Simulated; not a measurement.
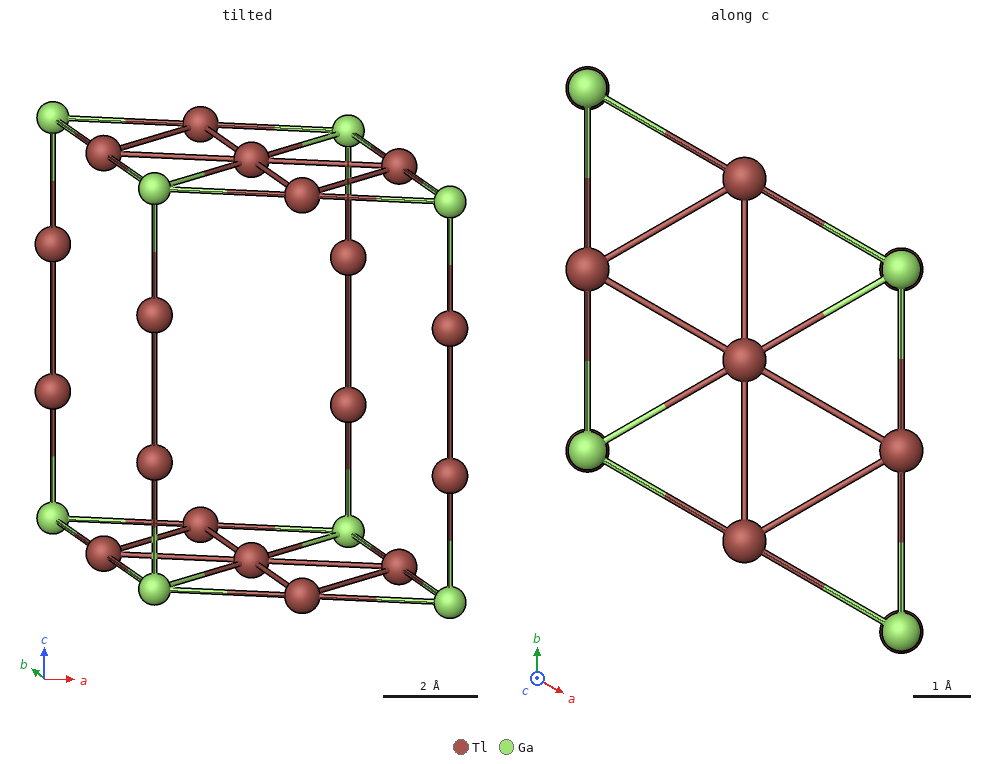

This ball-and-stick model is shown slightly off an axis and along the c axis. The edges of the conventional unit cell are marked. Cell: a = 6.41 Å, b = 6.41 Å, c = 8.84 Å, α = 90.00°, β = 90.00°, γ = 120.00°.

Starting structure: a random cell made by a generator, so it need not be a real form of the compound. Earlier steps of the study, as a rule a relaxation of our own, may have changed the cell and positions, so they can lie some per cent off the listed ones. It went into a calculation with the program.

State composition, symmetry and coordination.

Answer. Formula: Tl₅Ga. Space group: P6/mmm (No. 191). Lattice: primitive hexagonal. The cell has 6 atoms, namely 5 Tl, 1 Ga. Within bonding distance, the neighbour counts come to Tl 2 to 6 (mean 4.4) and Ga 8.

Theory: DFT PBE, scalar-relativistic, plane waves, PAW. Numerical settings: plane waves up to 420 eV, a 6×6×6 grid in reciprocal space, Gaussian smearing of 0.1 eV, no spin polarisation.

Is the electronic structure metallic or gapped?

Answer. A metal: bands cross the Fermi level.

What are the atomic charges by Bader's partition?

Answer. Tl -0.06 to +0.11 e; Ga -0.04 e.

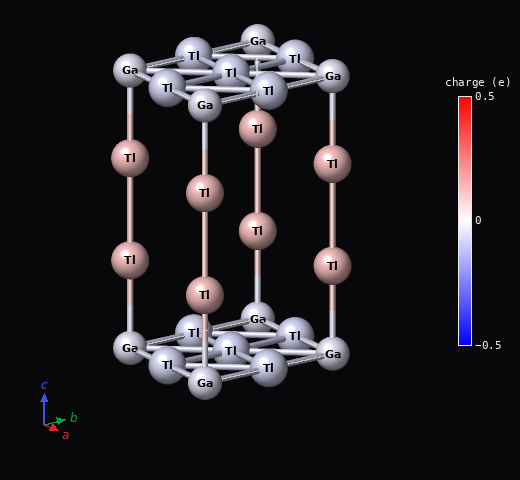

The atoms coloured by those charges. The run's cell of 6 atoms is drawn.

Does the calculation find this structure at rest?

Answer. Yes. All forces vanish to within 0.01 eV/Å. The pressure is 0.0 GPa, close to zero.

Cost: the PBE single point behind this (6 atoms in its input) took 2 min of wall time on one thread of AMD EPYC 7B13 (Zen 3), with a peak memory of 1.4 GiB. The command was `dft run input.yaml --threads 1 --pin off --max-ram 2560MiB --backend cpu --events-out ev --progress --plain --runs-dir out`. The host was shared, and the program was a development build.
